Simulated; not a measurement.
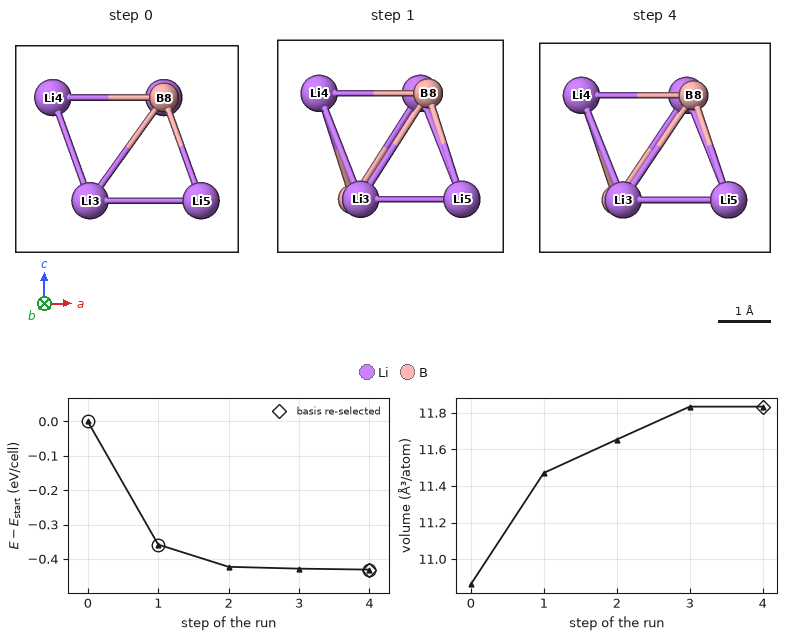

Frames of a relaxation of a crystal of Li$_{3}$B (built on the Ni3Sn (D0_19)_194 type) (coarse preliminary run), marked on the history of the run. Style: ball-and-stick. Shown: the cell of the calculation, along the b axis.

Case: Ni3Sn (D0_19) type (P6_3/mmc, No. 194).

All numbers below come from DFT PBE, scalar-relativistic, plane waves, PAW.

Input file:
```yaml
crystal:
  lattice:
    - [4.9999583898, 0.0, 0.0]
    - [-2.4999791949, 4.3300909834, 0.0]
    - [0.0, 0.0, 4.0132380629]
  atoms:
    - { symbol: Li, position: [0.833, 0.666, 0.25] }
    - { symbol: Li, position: [0.167, 0.833, 0.75] }
    - { symbol: Li, position: [0.334, 0.167, 0.25] }
    - { symbol: Li, position: [0.167, 0.334, 0.75] }
    - { symbol: Li, position: [0.833, 0.167, 0.25] }
    - { symbol: Li, position: [0.666, 0.833, 0.75] }
    - { symbol: B, position: [0.3333333333, 0.6666666667, 0.25] }
    - { symbol: B, position: [0.6666666667, 0.3333333333, 0.75] }
basis:
  ecutwfc: 420
kpoints:
  mp_grid: { grid: [6, 6, 4] }
hamiltonian:
  xc: pbe
scf:
  occupations: { method: gaussian, width: 0.1 }
  lower_state_search: "off"
output:
  forces: true
  stress: true
  eigenvalues: true
relax:
  adjacent_minimum: "off"
  f_tol: 0.04
  max_steps: 70
  cell: { stress_tol: 0.4 }
```

Command:
```bash
dft run input.yaml --threads 1 --pin off --max-ram 2560MiB --backend cpu --events-out ev --progress --plain --runs-dir out
```

Describe the path.

Answer. The largest moves relative to the cell, 0.13 Å, are those of Li1, Li2, Li3, Li4, Li5 and Li6. Li2 goes along [1 −1 0]. B stays in place. The volume changes by +9.0 %, with a = b 5.000 → 5.183 Å (+3.7 %), c 4.013 → 4.069 Å (+1.4 %). Among the contacts that change: Li1–Li3 2.505 → 2.815 Å, Li1–Li2 2.473 → 2.604 Å, Li1–Li3 (another image) 2.495 → 2.368 Å, Li1–B7 2.500 → 2.595 Å. The space group stays P6_3/mmc (No. 194). After 3 accepted moves (4 points after the start) the energy has fallen by 0.431 eV per cell of the calculation. The largest force component goes from 1 to 0.0053 eV/Å. The pressure goes from 3.62 to 0.25 GPa. The SCF was repeated once at an unchanged geometry on a basis and grid sized afresh for the cell, which shifted the energy by 2.8 meV per cell of the calculation at most. From step 0 to 1: Li atoms move most (0.15 Å), volume +5.6 %, energy −0.358 eV per cell of the calculation. From step 1 to 4: Li atoms move most (0.03 Å), volume +3.2 %, energy −73.0 meV per cell of the calculation.

```tsv
step	E − E(0), meV/atom	largest force component, eV/Å	pressure, GPa	volume, Å³/atom	note
0	0.00	0.9996	3.62	10.861	
1	-44.75	0.3249	1.62	11.471	
2	-52.85	0.0103	0.78	11.654	
3	-53.52	0.0052	0.23	11.834	
4	-53.87	0.0053	0.25	11.834	same geometry, new basis
```

Limits of the set-up: the k-point mesh is coarse for a cell with partly filled bands.

The PBE cell relaxation behind this (8 atoms in its input) needed 11 s of wall time on one thread of Intel Xeon Platinum 8488C (Sapphire Rapids), with a peak memory of 0.4 GiB. The host was shared, and the program was a development build.
